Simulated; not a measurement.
**CH₃SSi (SMILES [SiH2]=[C]S) (doublet): density, localisation and related maps**

```yaml
atoms:
  - { symbol: Si, position_ang: [-0.9179, 0.4384, -0.9923] }
  - { symbol: C, position_ang: [0.1698, 0.1414, 0.2637] }
  - { symbol: S, position_ang: [1.5614, 0.4233, 1.1528] }
  - { symbol: H, position_ang: [-1.8746, -0.6051, -1.4280] }
  - { symbol: H, position_ang: [-1.0517, 1.7277, -1.7244] }
  - { symbol: H, position_ang: [1.0694, 0.3227, 2.4238] }
```

Level of theory: UKS B3LYP-D4/def2-SVP.

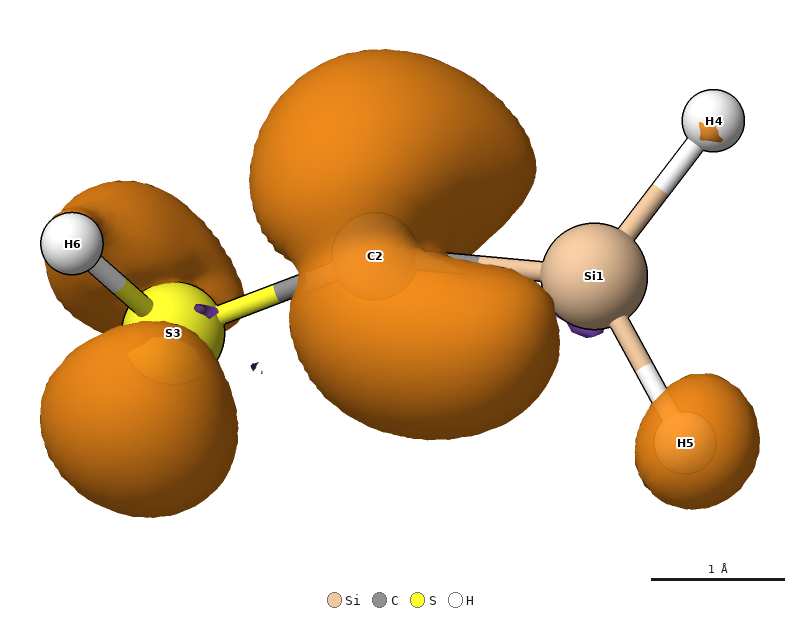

Figure 1. Isosurfaces of the spin density (α minus β) at +0.02 (orange) and −0.02 e/Å³ (purple), seen across its widest extent.

Describe the spin distribution.

Answer. The unpaired spin (1 electron) lies mostly on C2 (about 0.6), S3 (about 0.3) and Si1 (about 0.1), in electrons by Hirshfeld's partition.

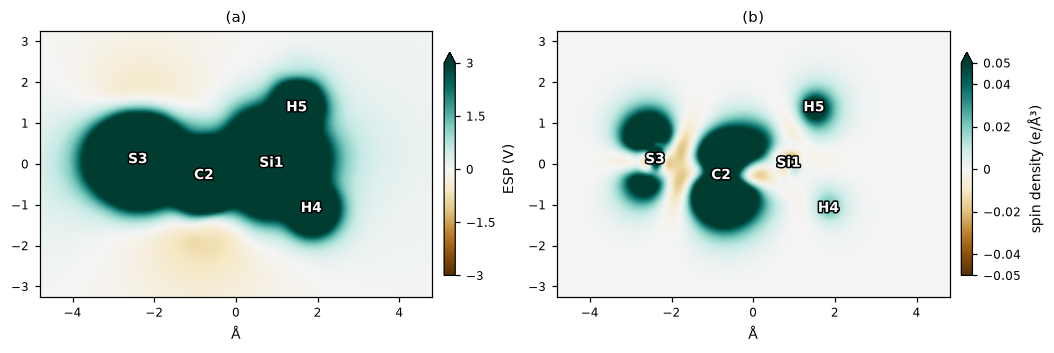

Figure 2. (a) electrostatic potential; (b) spin density on the plane of atoms H4, Si1 and H5.

Interpret the plot.

Answer. The section cuts through Si, C, S and H sites.

In this plane, outside the dense part of the molecule, the potential is most negative (−0.8 V) near C2.

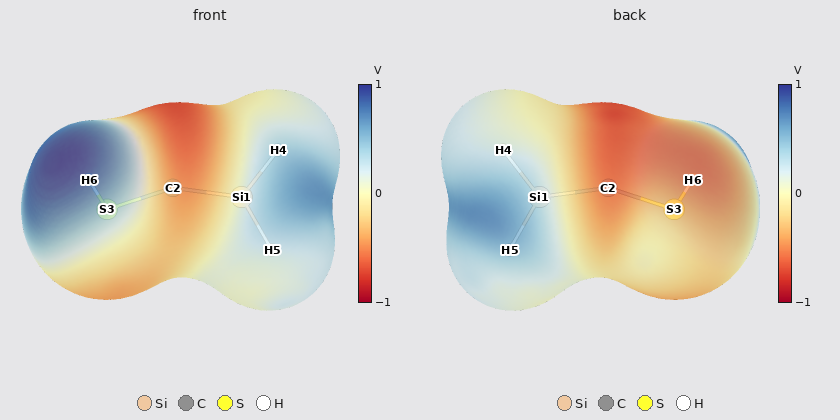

Figure 3. The electrostatic potential painted on the density surface at 0.001 e/bohr³, seen from the front and from behind; red is negative and blue positive.

Where is the surface potential most negative and most positive?

Answer. The most negative region (about −0.7 V) lies over C2, the most positive (about +1.0 V) over H6.

Timing: the B3LYP-D4/def2-SVP relaxation behind this (6 atoms in its input) took 87 s of wall time on one thread of Arm Neoverse V1, with a peak memory of 0.16 GiB. Launch command: `dft run input.yaml --threads 1 --pin off --max-ram 2048MiB --backend cpu --events-out ev --progress --plain --runs-dir out`. The host was shared, so the time is rough. The program was a development build.
